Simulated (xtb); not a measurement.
**C2H10GeN+ (SMILES C[NH+](C)[GeH3]) at GFN-FF**

Aim: the energy change on altering one bond length of C2H10GeN+ at GFN-FF, from 2 runs. 

The calculation is run with xtb 6.7.1.

3 further runs of the same task are left out: 3 set aside as unsound or not needed.

## Step 1: The structure to begin with

The species is C2H10GeN+ (14 atoms), meant as a singlet with charge +1. As SMILES, `C[NH+](C)[GeH3]`. Geometry: a GFN2-xTB relaxation, a rough one for these elements and not checked as a minimum.

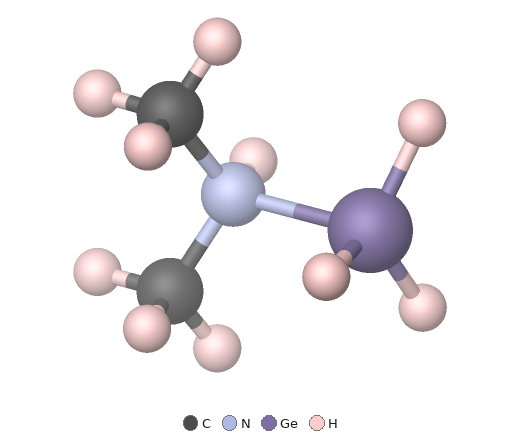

Viewed from a chosen angle; carbon dark grey, nitrogen light blue, germanium purple, hydrogen pink.

## Step 2: Energy and gradient at GFN-FF

mol.coord reads:

```
$coord
     -0.488758764873      2.100827430008     -1.763530214023  c
     -0.776923101617      0.221135751104      0.263956945088  n
      0.641845478229      0.957580919132      2.537410856580  c
      0.239409402729     -3.263368044616     -0.928875979299  ge
     -1.624597549341      1.563597190038     -3.397463010420  h
     -1.082586302276      3.968500450759     -1.127977523789  h
      1.488858521809      2.195597195158     -2.335096777678  h
     -2.649887355518      0.167750988083      0.741434044997  h
      2.653213273497      1.033925854566      2.095479505075  h
      0.345423038320     -0.423865569754      4.037928988578  h
      0.043255830993      2.809342445914      3.213384788620  h
     -0.297159433097     -4.850076585158      1.342348055367  h
      2.961257529072     -2.835987584271     -1.524744420916  h
     -1.453331670666     -3.644998235484     -3.154255258180  h
$end
```

Command:

```bash
$ xtb --gfnff --grad -c 1 -- mol.coord > run.log 2> xtb.err
```

What it wrote:

```text
* xtb version 6.7.1
   ID    Z sym.   atoms
    1    6 c      1, 3
    2    7 n      2
    3   32 ge     4
    4    1 h      5-14

           -------------------------------------------------
          |                Calculation Setup                |
           -------------------------------------------------

          program call               : xtb --gfnff --grad -c 1 -- mol.coord
          coordinate file            : mol.coord
          omp threads                :                     1

          ==================== Thresholds ====================
          CN  :   150.00000
          rep :   500.00000
          disp:  2500.00000
          HB1 :   250.00000
          HB2 :   450.00000

          Pauling EN used:
          Z : 1  EN :  2.20
          Z : 6  EN :  2.55
          Z : 7  EN :  3.04
          Z :32  EN :  2.01
          electric field strengths (au): 0.000

           -------------------------------------------------
          |           Force Field Initialization            |
           -------------------------------------------------

          distances ...
          ----------------------------------------
          generating topology and atomic info file ...
          pair mat ...
          computing topology distances matrix with Floyd-Warshall algo ...
          making topology EEQ charges ...
          #fragments for EEQ constrain: 1
          ----------------------------------------
          generating topology and atomic info file ...
          pair mat ...
          computing topology distances matrix with Floyd-Warshall algo ...
          making topology EEQ charges ...
          #fragments for EEQ constrain: 1
          rings ...
          # BATM   108
          # H in HB   10

  atom   neighbors  erfCN metchar sp-hybrid imet pi  qest     coordinates
    1  c       4    3.51   0.00         3    0    0  -0.060   -0.488759    2.100827   -1.763530
    2  n       4    3.46   0.00         3    0    0  -0.137   -0.776923    0.221136    0.263957
    3  c       4    3.51   0.00         3    0    0  -0.060    0.641845    0.957581    2.537411
    4  ge      4    3.48   0.05         3    0    0   0.190    0.239409   -3.263368   -0.928876
    5  h       1    0.97   0.00         0    0    0   0.118   -1.624598    1.563597   -3.397463
    6  h       1    0.97   0.00         0    0    0   0.118   -1.082586    3.968500   -1.127978
    7  h       1    0.97   0.00         0    0    0   0.118    1.488859    2.195597   -2.335097
    8  h       1    0.98   0.00         0    0    0   0.136   -2.649887    0.167751    0.741434
    9  h       1    0.97   0.00         0    0    0   0.118    2.653213    1.033926    2.095480
   10  h       1    0.97   0.00         0    0    0   0.118    0.345423   -0.423866    4.037929
   11  h       1    0.97   0.00         0    0    0   0.118    0.043256    2.809342    3.213385
   12  h       1    0.97   0.01         0    0    0   0.075   -0.297159   -4.850077    1.342348
   13  h       1    0.97   0.01         0    0    0   0.075    2.961258   -2.835988   -1.524744
   14  h       1    0.97   0.01         0    0    0   0.075   -1.453332   -3.644998   -3.154255

          #atoms :   14
          #bonds :   13
          #angl  :   24
          #tors  :   27
          #nmol  :   1
          #optfrag :   1
           -------------------------------------------------
          |                   G F N - F F                   |
          |          A general generic force-field          |
          |                  Version 1.0.3                  |
           -------------------------------------------------
          Number of HB bonds (bound hydrogen)     0
          Number of HB bonds (unbound hydrogen)   0
          Number of XB bonds                      0

 E+G (total)                   0 d,  0 h,  0 min,  0.000 sec
 distance/D3 list               ...        0 min,  0.000 sec (  0.722%)
 non bonded repulsion           ...        0 min,  0.000 sec ( 14.938%)
 dCN                            ...        0 min,  0.000 sec (  5.131%)
 EEQ energy and q               ...        0 min,  0.000 sec ( 10.807%)
 D3                             ...        0 min,  0.000 sec ( 11.796%)
 EEQ gradient                   ...        0 min,  0.000 sec (  4.225%)
 bonds                          ...        0 min,  0.000 sec ( 14.406%)
 bend and torsion               ...        0 min,  0.000 sec ( 14.070%)
 bonded ATM                     ...        0 min,  0.000 sec ( 12.851%)
 HB/XB (incl list setup)        ...        0 min,  0.000 sec (  6.314%)

         :::::::::::::::::::::::::::::::::::::::::::::::::::::
         ::                     SUMMARY                     ::
         :::::::::::::::::::::::::::::::::::::::::::::::::::::
         :: total energy              -0.352659945440 Eh    ::
         :: gradient norm              0.067417141554 Eh/a0 ::
         ::.................................................::
         :: bond energy               -1.788027277971 Eh    ::
         :: angle energy               0.029179214779 Eh    ::
         :: torsion energy             0.000031786486 Eh    ::
         :: repulsion energy           0.085733168608 Eh    ::
         :: electrostat energy         1.326593579712 Eh    ::
         :: dispersion energy         -0.005937036657 Eh    ::
         :: HB energy                  0.000000000000 Eh    ::
         :: XB energy                  0.000000000000 Eh    ::
         :: bonded atm energy         -0.000233380396 Eh    ::
         :: external energy            0.000000000000 Eh    ::
         :: add. restraining           0.000000000000 Eh    ::
         :: total charge               1.000000000000 e     ::
         :::::::::::::::::::::::::::::::::::::::::::::::::::::

           -------------------------------------------------
          |                Property Printout                |
           -------------------------------------------------

molecular dipole:
                 x           y           z       tot (Debye)
 q only:        0.035      -0.428      -0.123       1.136

           -------------------------------------------------
          | TOTAL ENERGY               -0.352659945440 Eh   |
          | GRADIENT NORM               0.067417141554 Eh/α |
           -------------------------------------------------
########################################################################
[WARNING] Runtime exception occurred
-1- gfnff_setup: Could not read topology file.
########################################################################

------------------------------------------------------------------------
------------------------------------------------------------------------
 total:
 * wall-time:     0 d,  0 h,  0 min,  0.004 sec
 *  cpu-time:     0 d,  0 h,  0 min,  0.004 sec
 * ratio c/w:     1.000 speedup
 SCF:
 * wall-time:     0 d,  0 h,  0 min,  0.000 sec
 *  cpu-time:     0 d,  0 h,  0 min,  0.000 sec
 * ratio c/w:     1.000 speedup
```

Standard error:

```text
normal termination of xtb
```

Run time: 0.031 s. Hardware: 1 thread of Intel Xeon Platinum 8259CL at 2.50GHz (Skylake/Cascade Lake), shared host.

## Step 3: The distorted shape at the same level

.CHRG reads:

```
1
```

.UHF reads:

```
0
```

mol.xyz reads:

```xyz
14
start
C     -0.21604400     1.23767200    -1.11352300
N     -0.36853400     0.24298200    -0.04062300
C      0.38224600     0.63269200     1.16243700
Ge     0.16928600    -1.60093800    -0.67184300
H     -0.81710400     0.95338200    -1.97816300
H     -0.53028400     2.22600200    -0.77720300
H      0.83046600     1.28782200    -1.41598300
H     -1.35966400     0.21473200     0.21204700
H      1.44661600     0.67309200     0.92857700
H      0.22538600    -0.09833800     1.95647700
H      0.06548600     1.61260200     1.52014700
H     -0.15725000    -2.56655000     0.71034000
H      1.60962600    -1.37477800    -0.98716300
H     -0.72647400    -1.80288800    -1.84946300
```

Command:

```bash
$ xtb mol.xyz --gff --grad --parallel 1 > mol.out
```

What it wrote:

```text
* xtb version 6.7.1
   ID    Z sym.   atoms
    1    6 C      1, 3
    2    7 N      2
    3   32 Ge     4
    4    1 H      5-14

           -------------------------------------------------
          |                Calculation Setup                |
           -------------------------------------------------

          program call               : xtb mol.xyz --gff --grad --parallel 1
          coordinate file            : mol.xyz
          omp threads                :                     1

          charge from .CHRG file: 1

          ==================== Thresholds ====================
          CN  :   150.00000
          rep :   500.00000
          disp:  2500.00000
          HB1 :   250.00000
          HB2 :   450.00000

          Pauling EN used:
          Z : 1  EN :  2.20
          Z : 6  EN :  2.55
          Z : 7  EN :  3.04
          Z :32  EN :  2.01
          electric field strengths (au): 0.000

           -------------------------------------------------
          |           Force Field Initialization            |
           -------------------------------------------------

          distances ...
          ----------------------------------------
          generating topology and atomic info file ...
          pair mat ...
          computing topology distances matrix with Floyd-Warshall algo ...
          making topology EEQ charges ...
          #fragments for EEQ constrain: 1
          ----------------------------------------
          generating topology and atomic info file ...
          pair mat ...
          computing topology distances matrix with Floyd-Warshall algo ...
          making topology EEQ charges ...
          #fragments for EEQ constrain: 1
          rings ...
          # BATM   108
          # H in HB   10

  atom   neighbors  erfCN metchar sp-hybrid imet pi  qest     coordinates
    1  C       4    3.51   0.00         3    0    0  -0.060   -0.408264    2.338861   -2.104254
    2  N       4    3.46   0.00         3    0    0  -0.137   -0.696428    0.459169   -0.076766
    3  C       4    3.51   0.00         3    0    0  -0.060    0.722340    1.195615    2.196688
    4  Ge      4    3.37   0.09         3    0    0   0.190    0.319904   -3.025334   -1.269599
    5  H       1    0.97   0.00         0    0    0   0.118   -1.544103    1.801631   -3.738186
    6  H       1    0.97   0.00         0    0    0   0.118   -1.002092    4.206534   -1.468701
    7  H       1    0.97   0.00         0    0    0   0.118    1.569353    2.433631   -2.675820
    8  H       1    0.98   0.00         0    0    0   0.136   -2.569393    0.405785    0.400711
    9  H       1    0.97   0.00         0    0    0   0.118    2.733708    1.271960    1.754756
   10  H       1    0.97   0.00         0    0    0   0.118    0.425918   -0.185832    3.697206
   11  H       1    0.97   0.00         0    0    0   0.118    0.123751    3.047376    2.872661
   12  H       1    0.81   0.05         0    0    0   0.075   -0.297159   -4.850077    1.342348
   13  H       1    0.97   0.01         0    0    0   0.075    3.041752   -2.597954   -1.865468
   14  H       1    0.97   0.01         0    0    0   0.075   -1.372837   -3.406965   -3.494979

          #atoms :   14
          #bonds :   13
          #angl  :   24
          #tors  :   27
          #nmol  :   1
          #optfrag :   1
           -------------------------------------------------
          |                   G F N - F F                   |
          |          A general generic force-field          |
          |                  Version 1.0.3                  |
           -------------------------------------------------
          Number of HB bonds (bound hydrogen)     0
          Number of HB bonds (unbound hydrogen)   0
          Number of XB bonds                      0

 E+G (total)                   0 d,  0 h,  0 min,  0.000 sec
 distance/D3 list               ...        0 min,  0.000 sec (  0.880%)
 non bonded repulsion           ...        0 min,  0.000 sec ( 14.232%)
 dCN                            ...        0 min,  0.000 sec (  5.643%)
 EEQ energy and q               ...        0 min,  0.000 sec ( 10.259%)
 D3                             ...        0 min,  0.000 sec ( 11.707%)
 EEQ gradient                   ...        0 min,  0.000 sec (  4.105%)
 bonds                          ...        0 min,  0.000 sec ( 14.378%)
 bend and torsion               ...        0 min,  0.000 sec ( 14.356%)
 bonded ATM                     ...        0 min,  0.000 sec ( 12.636%)
 HB/XB (incl list setup)        ...        0 min,  0.000 sec (  6.645%)

         :::::::::::::::::::::::::::::::::::::::::::::::::::::
         ::                     SUMMARY                     ::
         :::::::::::::::::::::::::::::::::::::::::::::::::::::
         :: total energy              -0.349695569679 Eh    ::
         :: gradient norm              0.081397872540 Eh/a0 ::
         ::.................................................::
         :: bond energy               -1.775863418603 Eh    ::
         :: angle energy               0.024120325666 Eh    ::
         :: torsion energy             0.000031404070 Eh    ::
         :: repulsion energy           0.082733212529 Eh    ::
         :: electrostat energy         1.325486731241 Eh    ::
         :: dispersion energy         -0.005973507380 Eh    ::
         :: HB energy                  0.000000000000 Eh    ::
         :: XB energy                  0.000000000000 Eh    ::
         :: bonded atm energy         -0.000230317202 Eh    ::
         :: external energy            0.000000000000 Eh    ::
         :: add. restraining           0.000000000000 Eh    ::
         :: total charge               1.000000000000 e     ::
         :::::::::::::::::::::::::::::::::::::::::::::::::::::

           -------------------------------------------------
          |                Property Printout                |
           -------------------------------------------------

molecular dipole:
                 x           y           z       tot (Debye)
 q only:        0.103      -0.279      -0.417       1.302

           -------------------------------------------------
          | TOTAL ENERGY               -0.349695569679 Eh   |
          | GRADIENT NORM               0.081397872540 Eh/α |
           -------------------------------------------------
########################################################################
[WARNING] Runtime exception occurred
-1- gfnff_setup: Could not read topology file.
########################################################################

------------------------------------------------------------------------
------------------------------------------------------------------------
 total:
 * wall-time:     0 d,  0 h,  0 min,  0.004 sec
 *  cpu-time:     0 d,  0 h,  0 min,  0.004 sec
 * ratio c/w:     0.994 speedup
 SCF:
 * wall-time:     0 d,  0 h,  0 min,  0.001 sec
 *  cpu-time:     0 d,  0 h,  0 min,  0.001 sec
 * ratio c/w:     0.964 speedup
```

Standard error:

```text
normal termination of xtb
```

It took 0.031 s on 1 thread of Intel Xeon Platinum 8259CL at 2.50GHz (Skylake/Cascade Lake), shared host.

## Step 4: What came out

Level: GFN-FF.

| quantity | value |
| --- | --- |
| first shape: steric energy (arbitrary zero) | -0.35266 Eh |
| first shape: dispersion energy | -15.59 kJ/mol |
| first shape: largest force on an atom | 2.482 eV/Å |
| distorted shape: steric energy (arbitrary zero) | -0.34970 Eh |
| distorted shape: dispersion energy | -15.68 kJ/mol |
| distorted shape: largest force on an atom | 3.250 eV/Å |
| energy change with the Ge4–H12 bond stretched from 1.493 to 1.717 Å | 0.081 eV |

With the Ge4–H12 bond stretched from 1.493 to 1.717 Å the energy rises by 0.08 eV (7.8 kJ/mol). The first shape isn't relaxed at this level, so the change isn't measured from a minimum. The largest force (first shape) is 2.48 eV/Å: the shape isn't a stationary point for this species at this level.
